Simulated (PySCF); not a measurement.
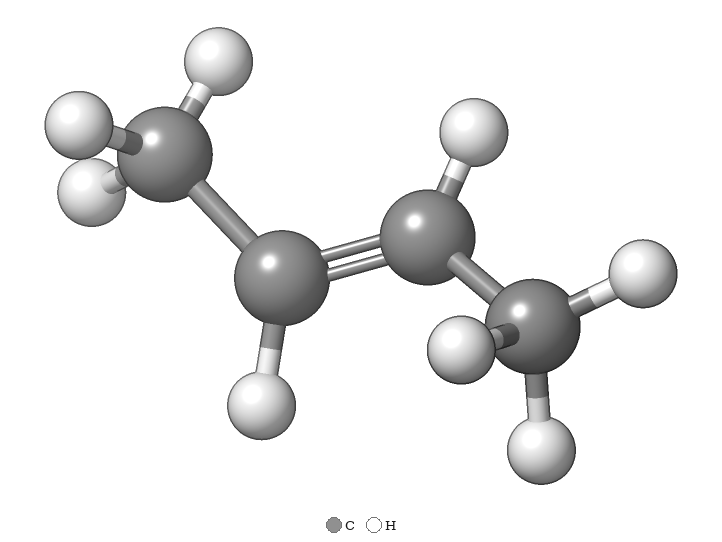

Geometry: a frame of a GFN2-xTB molecular-dynamics simulation, not a minimum. Method: PBE0/def2-SVPD, gas phase (PySCF 2.14.0). Excitations: vertical, linear response.

Computed properties:

The species is C₄H₈ (`C/C=C/C`).
- dipole moment: 0.26 D
- HOMO energy (Kohn–Sham orbital): −6.59 eV
- LUMO energy (Kohn–Sham orbital): −0.19 eV
- HOMO–LUMO gap: 6.40 eV
- mean static polarisability: 54.0 bohr³
- lowest vertical singlet excitation: 5.73 eV
- its oscillator strength: 0.159

Timing: the TDDFT PBE0/def2-SVPD run behind this (12 atoms in its input) took 28 s on one thread (processor not recorded).
